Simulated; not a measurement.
# Band structure of 1T-MgI₂ monolayer in an electric field

1T-MgI₂ monolayer, with a = 4.132 Å in the plane. Calculated with the PBE functional (a plane-wave cutoff of 420 eV and 12 × 12 × 1 k-points). The field stands at right angles to the layer. Each panel has its zero at its own valence-band top.

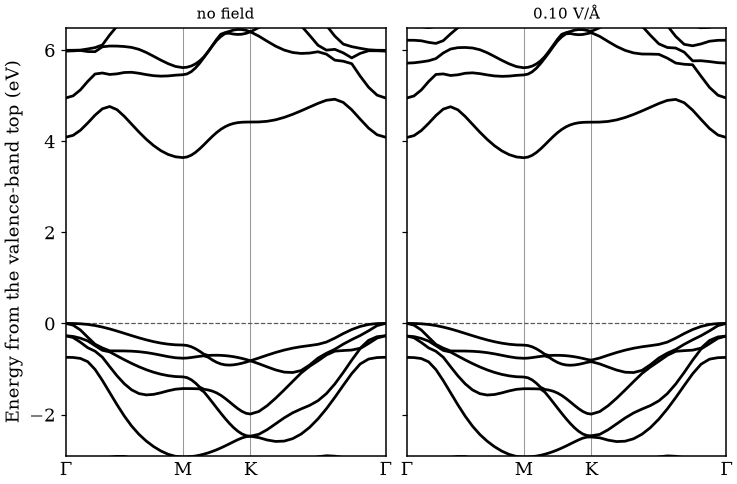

| field | gap on the path (eV) | smallest vertical gap (eV) | valence top | conduction bottom |
| --- | --- | --- | --- | --- |
| no field | 3.64 | 4.09 | Γ | M |
| 0.10 V/Å | 3.64 | 4.08 | Γ | M |

The gap on this path changes by less than 0.01 eV. PBE as a rule gives too small a gap, so the measured one is probably larger. Spin–orbit coupling is left out.

Run times and hardware (PBE-D3(BJ), MgI2, 3 atoms, k-mesh 12×12×1, cutoff 420 eV), all on 2 threads of Arm Neoverse V2, shared host:

| run | wall time |
| --- | --- |
| SCF, bands and DOS | 14 s |
| SCF and bands | 13 s |
